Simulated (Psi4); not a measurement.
# AlH₂Cl: single-point calculation

AlH₂Cl, SMILES [AlH2][Cl], computed with CCSD(T)/def2-TZVPP, RHF (Psi4 1.11).

The geometry was optimised with PBE0/def2-TZVP.

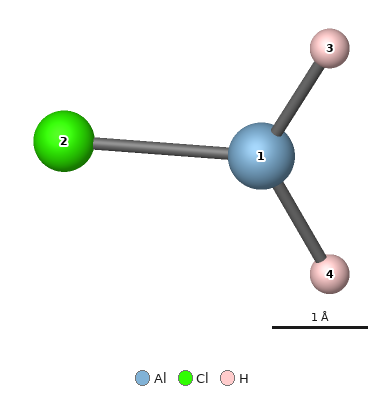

**Figure 1.** The structure (ball-and-stick view, seen at a tilt; atoms are numbered from 1 in the order of the input). Sticks mark near contacts. Bond lengths as drawn: Al–Cl 2.10 Å and Al–H 1.58 Å.

The input (alclh2.inp):
```
memory 3300 MB

molecule molecule1 {
  0 1
  Al
  Cl 1 r2
  H 1 r3 2 a3
  H 1 r4 3 a4 2 d4

  r2 = 2.097728
  r3 = 1.57541
  a3 = 117.46662
  r4 = 1.575412
  a4 = 125.07121
  d4 = -179.8905
  symmetry c1
}

set {
  basis def2-TZVPP
  reference rhf
  scf_type df
  num_frozen_docc 10
  cc_type df
}

energy('ccsd(t)')
print_variables()
```

Machine: 2 threads of AMD EPYC (Zen 3), 189 GiB of memory available, shared host.

Run as:
```bash
psi4 -i alclh2.inp -o alclh2.out -n 2
```

Log:
```
Psi4 1.11 release

    For method 'CCSD(T)', SCF Algorithm Type (re)set to DISK_DF.

   => Loading Basis Set <=

    Name: DEF2-TZVPP
    Role: ORBITAL
    Keyword: BASIS

         ---------------------------------------------------------
                                   SCF
                              RHF Reference
                        2 Threads,   3147 MiB Core
         ---------------------------------------------------------

  ==> Geometry <==

    Molecular point group: c1
    Full point group: C1

    Geometry (in Angstrom), charge = 0, multiplicity = 1:

       Center              X                  Y                   Z               Mass
    ------------   -----------------  -----------------  -----------------  -----------------
         AL          -0.000038824611     0.000000899955    -1.123887307665    26.981538530000
         CL          -0.000038824611     0.000000899955     0.973840692335    34.968852682000
         H           -0.000038824611     1.397830201378    -1.850516451164     1.007825032230
         H            0.002425349810    -1.397885521043    -1.850406716613     1.007825032230

  Running in c1 symmetry.

  Rotational constants: A =      4.28011  B =      0.22736  C =      0.21589 [cm^-1]
  Rotational constants: A = 128314.40171  B =   6815.97423  C =   6472.17703 [MHz]
  Nuclear repulsion =   70.381941399304139

  Charge       = 0
  Multiplicity = 1
  Electrons    = 32
  Nalpha       = 16
  Nbeta        = 16

  ==> Algorithm <==

  SCF Algorithm Type is DISK_DF.
  DIIS enabled.
  MOM disabled.
  Fractional occupation disabled.
  Guess Type is SAD.
  Energy threshold   = 1.00e-08
  Density threshold  = 1.00e-08
  Integral threshold = 1.00e-12

  ==> Primary Basis <==

  Basis Set: DEF2-TZVPP
    Blend: DEF2-TZVPP
    Number of shells: 40
    Number of basis functions: 112
    Number of Cartesian functions: 126
    Spherical Harmonics?: true
    Max angular momentum: 3

   => Loading Basis Set <=

    Name: (DEF2-TZVPP AUX)
    Role: JKFIT
    Keyword: DF_BASIS_SCF

  ==> Integral Setup <==

  ==> DiskDFJK: Density-Fitted J/K Matrices <==

    J tasked:                  Yes
    K tasked:                  Yes
    wK tasked:                  No
    Integrals threads:           2
    Memory [MiB]:             2360
    Algorithm:                Core
    Integral Cache:           SAVE
    Schwarz Cutoff:          1E-12
    Fitting Condition:       1E-10

   => Auxiliary Basis Set <=

  Basis Set: (DEF2-TZVPP AUX)
    Blend: DEF2-UNIVERSAL-JKFIT
    Number of shells: 88
    Number of basis functions: 292
    Number of Cartesian functions: 350
    Spherical Harmonics?: true
    Max angular momentum: 4

  Minimum eigenvalue in the overlap matrix is 5.7303867760E-03.
  Reciprocal condition number of the overlap matrix is 1.3188733212E-03.
    Using symmetric orthogonalization.

  ==> Pre-Iterations <==

  SCF Guess: Superposition of Atomic Densities via on-the-fly atomic UHF (no occupation information).

   -------------------------
    Irrep   Nso     Nmo
   -------------------------
     A        112     112
   -------------------------
    Total     112     112
   -------------------------

  ==> Iterations <==

                           Total Energy        Delta E     RMS |[F,P]|

   @DF-RHF iter SAD:  -702.05594559142241   -7.02056e+02   0.00000e+00
   @DF-RHF iter   1:  -702.64576073217665   -5.89815e-01   1.96399e-03 ADIIS/DIIS
   @DF-RHF iter   2:  -702.66057385713123   -1.48131e-02   6.85656e-04 ADIIS/DIIS
   @DF-RHF iter   3:  -702.66243235082140   -1.85849e-03   9.88878e-05 DIIS
   @DF-RHF iter   4:  -702.66254701783441   -1.14667e-04   2.55236e-05 DIIS
   @DF-RHF iter   5:  -702.66255709881079   -1.00810e-05   6.56339e-06 DIIS
   @DF-RHF iter   6:  -702.66255789074876   -7.91938e-07   1.83835e-06 DIIS
   @DF-RHF iter   7:  -702.66255794308256   -5.23338e-08   4.84565e-07 DIIS
   @DF-RHF iter   8:  -702.66255794704807   -3.96551e-09   1.10481e-07 DIIS
   @DF-RHF iter   9:  -702.66255794724884   -2.00771e-10   2.49991e-08 DIIS
   @DF-RHF iter  10:  -702.66255794725953   -1.06866e-11   5.21769e-09 DIIS
  Energy and wave function converged.

  ==> Post-Iterations <==

    Orbital Energies [Eh]
    ---------------------

    Doubly Occupied:

       1A   -104.816246     2A    -58.509170     3A    -10.546090
       4A     -8.012601     5A     -8.011965     6A     -8.011845
       7A     -4.923050     8A     -3.238629     9A     -3.236835
      10A     -3.235483    11A     -1.076708    12A     -0.588442
      13A     -0.489023    14A     -0.485278    15A     -0.469355
      16A     -0.431998

    Virtual:

      17A      0.038562    18A      0.112024    19A      0.128433
      20A      0.171057    21A      0.212155    22A      0.242736
      23A      0.270177    24A      0.284749    25A      0.289137
      26A      0.317573    27A      0.340274    28A      0.374925
      29A      0.376661    30A      0.492473    31A      0.520060
      32A      0.564007    33A      0.580041    34A      0.616754
      35A      0.629393    36A      0.706968    37A      0.712764
      38A      0.715294    39A      0.727593    40A      0.817132
      41A      0.830038    42A      0.907147    43A      0.913052
      44A      0.915875    45A      0.925752    46A      0.986089
      47A      1.025685    48A      1.097485    49A      1.131325
      50A      1.154997    51A      1.168644    52A      1.252331
      53A      1.274592    54A      1.291121    55A      1.322314
      56A      1.585708    57A      1.616351    58A      1.697297
      59A      2.107549    60A      2.120613    61A      2.124651
      62A      2.184106    63A      2.213110    64A      2.225092
      65A      2.229705    66A      2.289846    67A      2.421577
      68A      2.425519    69A      2.470684    70A      2.494940
      71A      2.573641    72A      2.589052    73A      2.652896
      74A      2.672280    75A      2.721784    76A      2.893330
      77A      3.074502    78A      3.116535    79A      3.383356
      80A      3.492908    81A      3.536568    82A      3.558608
      83A      3.593350    84A      3.616958    85A      3.623990
      86A      3.636672    87A      3.778954    88A      3.825748
      89A      3.904281    90A      3.952692    91A      3.963756
      92A      4.120907    93A      4.236994    94A      4.257095
      95A      4.276593    96A      4.378731    97A      4.542371
      98A      4.714275    99A      4.859023   100A      8.680450
     101A      8.682018   102A      8.728675   103A      8.778382
     104A      8.797611   105A      8.851953   106A      9.851398
     107A     10.146365   108A     10.194585   109A     11.511209
     110A     11.555738   111A     11.882374   112A     25.594813

    Final Occupation by Irrep:
              A
    DOCC [    16 ]
    NA   [    16 ]
    NB   [    16 ]

  @DF-RHF Final Energy:  -702.66255794725953

   => Energetics <=

    Nuclear Repulsion Energy =             70.3819413993041394
    One-Electron Energy =               -1113.9235616452765498
    Two-Electron Energy =                 340.8790622987128813
    Total Energy =                       -702.6625579472595291

Computation Completed

Properties will be evaluated at   0.000000,   0.000000,   0.000000 [a0]

Properties computed using the SCF density matrix

 Multipole Moments:

 ------------------------------------------------------------------------------------
     Multipole            Electronic (a.u.)      Nuclear  (a.u.)        Total (a.u.)
 ------------------------------------------------------------------------------------

 L = 1.  Multiply by 2.5417464519 to convert [e a0] to [Debye]
 Dipole X            :         -0.0039429            0.0023088           -0.0016341
 Dipole Y            :          0.0000971           -0.0000535            0.0000436
 Dipole Z            :          2.7673839           -3.3186735           -0.5512897
 Magnitude           :                                                    0.5512921

 ------------------------------------------------------------------------------------

	total time  =          6 seconds =       0.10 minutes
  Constructing Basis Sets for FNOCC...

   => Loading Basis Set <=

    Name: (DEF2-TZVPP AUX)
    Role: JKFIT
    Keyword: DF_BASIS_SCF

   => Loading Basis Set <=

    Name: (DEF2-TZVPP AUX)
    Role: RIFIT
    Keyword: DF_BASIS_CC

        *******************************************************
        *                                                     *
        *                       DF-CCSD                       *
        *                 Density-fitted CCSD                 *
        *                                                     *
        *                                                     *
        *******************************************************

  ==> 3-index integrals <==

 => Primary Basis Set <=

  Basis Set: DEF2-TZVPP
    Blend: DEF2-TZVPP
    Number of shells: 40
    Number of basis functions: 112
    Number of Cartesian functions: 126
    Spherical Harmonics?: true
    Max angular momentum: 3

 => Auxiliary Basis Set <=

  Basis Set: (DEF2-TZVPP AUX)
    Blend: DEF2-TZVPP-RI
    Number of shells: 86
    Number of basis functions: 306
    Number of Cartesian functions: 384
    Spherical Harmonics?: true
    Max angular momentum: 4

  DFTensor Memory: Qso construction needs 0.058 GiB; user supplied 2.920 GiB.
    Number of auxiliary functions:         306

  ==> Memory <==

        Total memory available:              3.073 [GiB]
        CCSD memory requirements:            0.059 [GiB]
            3-index integrals:               0.022 [GiB]
            CCSD intermediates:              0.037 [GiB]
        (T) algorithm:                       0.005 [GiB] (low-memory)

  ==> Input parameters <==

        Freeze core orbitals?                 yes
        Use frozen natural orbitals?           no
        r_convergence:                  1.000e-07
        e_convergence:                  1.000e-06
        Number of DIIS vectors:                 8
        Number of frozen core orbitals:        10
        Number of active occupied orbitals:     6
        Number of active virtual orbitals:     96
        Number of frozen virtual orbitals:      0

  Begin singles and doubles coupled cluster iterations

   Iter  DIIS          Energy       d(Energy)          |d(T)|     time
      0   0 1   -0.2709604651   -0.2709604651    0.2870902542        0
      1   1 1   -0.2941753510   -0.0232148859    0.0533401396        5
      2   2 1   -0.3009110518   -0.0067357008    0.0173982304        5
      3   3 1   -0.3035531878   -0.0026421360    0.0069017534        5
      4   4 1   -0.3034689052    0.0000842825    0.0016679041        4
      5   5 1   -0.3034816228   -0.0000127176    0.0005426946        4
      6   6 1   -0.3034831181   -0.0000014953    0.0001796965        4
      7   7 1   -0.3034822123    0.0000009058    0.0000506271        4
      8   8 1   -0.3034828183   -0.0000006060    0.0000173120        3
      9   8 2   -0.3034827321    0.0000000862    0.0000053139        5
     10   8 3   -0.3034826686    0.0000000635    0.0000017754        5
     11   8 4   -0.3034826982   -0.0000000296    0.0000005692        5
     12   8 5   -0.3034827088   -0.0000000106    0.0000001803        2
     13   8 6   -0.3034827153   -0.0000000065    0.0000000617        5

  CCSD iterations converged!

        T1 diagnostic:                        0.008294181392
        D1 diagnostic:                        0.017459527400

        OS MP2 correlation energy:           -0.214843576040
        SS MP2 correlation energy:           -0.056116889088
        MP2 correlation energy:              -0.270960465128
      * MP2 total energy:                  -702.933518412387

        OS CCSD correlation energy:          -0.249598299954
        SS CCSD correlation energy:          -0.053884415341
        CCSD correlation energy:             -0.303482715295
      * CCSD total energy:                 -702.966040662554

  Total time for CCSD iterations:      98.36 s (user)
                                        3.46 s (system)
                                          57 s (total)

  Time per iteration:                   7.57 s (user)
                                        0.27 s (system)
                                        4.38 s (total)

	total time  =         58 seconds =       0.97 minutes

        *******************************************************
        *                                                     *
        *                      CCSD(T)                        *
        *                                                     *
        *******************************************************

        Using low-memory algorithm.

        num_threads:                      2
        available memory:        3147.13 mb
        memory requirements:        5.24 mb

        Number of abc combinations: 152096

        Computing (T) correction...

        % complete  total time
              10.0         5 s
              20.0         9 s
              30.0        12 s
              40.1        19 s
              50.0        24 s
              60.0        29 s
              70.0        33 s
              80.0        37 s
              90.0        41 s

        (T) energy                            -0.010516909730

        CCSD(T) correlation energy            -0.313999625025
      * CCSD(T) total energy                -702.976557572284

	total time  =         45 seconds =       0.75 minutes

	total time  =         45 seconds =       0.75 minutes

  Variable Map:
  ----------------------------------------------------------------------------
  "(T) CORRECTION ENERGY"                 =>      -0.010516909730
  "CC D1 DIAGNOSTIC"                      =>       0.017459527400
  "CC T1 DIAGNOSTIC"                      =>       0.008294181392
  "CCSD CORRELATION ENERGY"               =>      -0.303482715295
  "CCSD DOUBLES ENERGY"                   =>      -0.303482715295
  "CCSD ITERATIONS"                       =>      14.000000000000
  "CCSD OPPOSITE-SPIN CORRELATION ENERGY" =>      -0.249598299954
  "CCSD SAME-SPIN CORRELATION ENERGY"     =>      -0.053884415341
  "CCSD SINGLES ENERGY"                   =>       0.000000000000
  "CCSD TOTAL ENERGY"                     =>    -702.966040662554
  "CCSD(T) CORRELATION ENERGY"            =>      -0.313999625025
  "CCSD(T) TOTAL ENERGY"                  =>    -702.976557572284
  "CURRENT CORRELATION ENERGY"            =>      -0.313999625025
  "CURRENT ENERGY"                        =>    -702.976557572284
  "CURRENT REFERENCE ENERGY"              =>    -702.662557947260
  "DD SOLVATION ENERGY"                   =>       0.000000000000
  "HF KINETIC ENERGY"                     =>     702.669946392824
  "HF POTENTIAL ENERGY"                   =>   -1405.332504340084
  "HF TOTAL ENERGY"                       =>    -702.662557947260
  "HF VIRIAL RATIO"                       =>       1.999989485183
  "MP2 CORRELATION ENERGY"                =>      -0.270960465128
  "MP2 DOUBLES ENERGY"                    =>      -0.270960465128
  "MP2 OPPOSITE-SPIN CORRELATION ENERGY"  =>      -0.214843576040
  "MP2 SAME-SPIN CORRELATION ENERGY"      =>      -0.056116889088
  "MP2 SINGLES ENERGY"                    =>       0.000000000000
  "MP2 TOTAL ENERGY"                      =>    -702.933518412387
  "NAUX (CC)"                             =>     306.000000000000
  "NAUX (SCF)"                            =>     292.000000000000
  "NUCLEAR REPULSION ENERGY"              =>      70.381941399304
  "ONE-ELECTRON ENERGY"                   =>   -1113.923561645277
  "PCM POLARIZATION ENERGY"               =>       0.000000000000
  "PE ENERGY"                             =>       0.000000000000
  "SCF ITERATION ENERGY"                  =>    -702.662557947260
  "SCF ITERATIONS"                        =>      10.000000000000
  "SCF TOTAL ENERGY"                      =>    -702.662557947260
  "TWO-ELECTRON ENERGY"                   =>     340.879062298713

  Array Variable Map:
  ----------------------------------------------------------------------------
  "CC ALPHA-ALPHA PAIR ENERGIES"          =>       0.000000000000 ... -0.000000000000 6 by 6
  "CC ALPHA-BETA PAIR ENERGIES"           =>      -0.010066031685 ... -0.013096224115 6 by 6
  "CC SINGLET PAIR ENERGIES"              =>      -0.010066031685 ... -0.013096224115 6 by 6
  "CC TRIPLET PAIR ENERGIES"              =>       0.000000000000 ... -0.000000000000 6 by 6
  "CCSD ALPHA-ALPHA PAIR ENERGIES"        =>       0.000000000000 ... -0.000000000000 6 by 6
  "CCSD ALPHA-BETA PAIR ENERGIES"         =>      -0.010066031685 ... -0.013096224115 6 by 6
  "CCSD SINGLET PAIR ENERGIES"            =>      -0.010066031685 ... -0.013096224115 6 by 6
  "CCSD TRIPLET PAIR ENERGIES"            =>       0.000000000000 ... -0.000000000000 6 by 6
  "CURRENT DIPOLE"                        =>      -0.001634069873 ... -0.551289662157 1 by 3
  "MP2 ALPHA-ALPHA PAIR ENERGIES"         =>       0.000000000000 ... 0.000000000000 6 by 6
  "MP2 ALPHA-BETA PAIR ENERGIES"          =>      -0.008746708949 ... -0.010674338147 6 by 6
  "MP2 SINGLET PAIR ENERGIES"             =>      -0.008746708949 ... -0.010674338147 6 by 6
  "MP2 TRIPLET PAIR ENERGIES"             =>       0.000000000000 ... 0.000000000000 6 by 6
  "SCF DIPOLE"                            =>      -0.001634069873 ... -0.551289662157 1 by 3
  "SCF TOTAL ENERGIES"                    =>    -702.055945591422 ... -702.662557947260 1 by 11

    Psi4 run time: 0:01:52.02
```

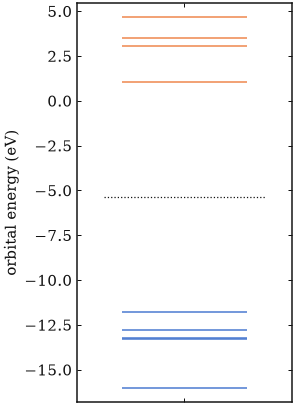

**Figure 2.** Orbital energies near the frontier (SCF reference); the dotted line parts filled from empty levels, and levels within 0.02 eV of each other stand side by side. Highest filled −11.76 eV, lowest empty 1.05 eV, 12.81 eV apart.

Results in brief:

- outcome: converged
- total energy: −702.976558 hartree
- SCF energy: −702.662558 hartree
- MP2 energy: −702.933518 hartree
- CCSD energy: −702.966041 hartree
- correlation energy: −0.314000 hartree
- (T) correction: −0.010517 hartree
- basis functions: 112
- T1 diagnostic: 0.008
- HOMO of the SCF reference: −11.76 eV
- LUMO of the SCF reference: 1.05 eV
- wall time: 1.9 min (CPU time 3.6 min)
- peak memory: 0.28 GiB
